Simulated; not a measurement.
# Is the response still linear at 0.5 V/Å? 2H-TiCl2 bilayer, 2H (AA')

The dipole of a slab grows in proportion to a weak field along its normal. Does the weak-field slope carry to a strong field?

Set-up. Plane waves with PAW datasets (the program's set soft_2), PBE-D3(BJ); atoms held at their relaxed places, 18 Å of vacuum, dipole correction, cell area 9.07 Å², 18×18 k-points, smearing 0.02585 eV. Without field the slab has a gap of 0.84 eV.

| run | field (V/Å) | dipole (e·Å) |
| --- | --- | --- |
| run 1 | −0.10 | −0.04687 |
| run 2 | 0.00 | 0.00000 |
| run 3 | 0.10 | 0.04687 |
| run 4 | 0.50 | ? |

**Question.** What value belongs in the row marked “?”, and how far can the other rows tell?

A least-squares line through the 3 rows shown has slope 0.468700 and intercept 0.000000; no row lies more than 0.00001 e·Å off it. A perfect conductor with that slope would be 180.95 × 0.46870 / 9.07 = 9.35 Å thick. At 0.50 it gives 0.468700 × 0.50 + 0.000000 = 0.23435 e·Å, beyond the rows fitted. Rounding and scatter of the rows alone allow about ±0.00002 e·Å there.

The run itself gives 0.23774 e·Å: a miss of +0.00339 e·Å. That is 1.4 % of the induced dipole, a small departure from the straight line; meanwhile the gap has gone from 0.84 eV to 0.21 eV.

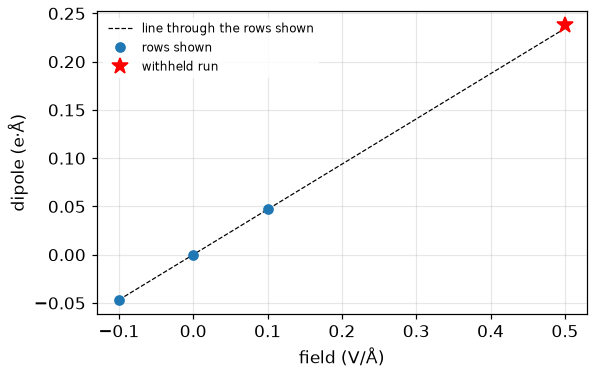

The fit and the withheld run.

Caveats: Ions are held, so this is the electronic response. Of the series that stay linear within 1 %, this collection keeps about one in seven, and it keeps all that bend.

Measured cost of this study's runs, whether or not they are used above (TiCl2, 6 atoms), all on 4 threads of Intel Xeon Platinum 8488C (Sapphire Rapids), shared host:

| run | level | k-mesh | cutoff | runs | wall time |
| --- | --- | --- | --- | --- | --- |
| cell relaxation | PBE-D3(BJ) | 12×12×1 | 420 eV | 1 | 35 s |
| SCF, bands and DOS | PBE-D3(BJ) | 18×18×1 | 420 eV | 2 | 16 s each |
| SCF and bands | PBE-D3(BJ) | 18×18×1 | 420 eV | 3 | 9 to 9.6 s each |
| SCF | LDA | 6×6×1 | 420 eV | 2 | 1.5 to 1.6 s each |
| SCF | PBE | 6×6×1 | 420 eV | 2 | 1.6 s each |
| SCF | r2SCAN | 6×6×1 | 500 eV | 2 | 3.7 to 3.8 s each |
| SCF | HSE06 | 6×6×1 | 420 eV | 2 | 23 to 27 s each |
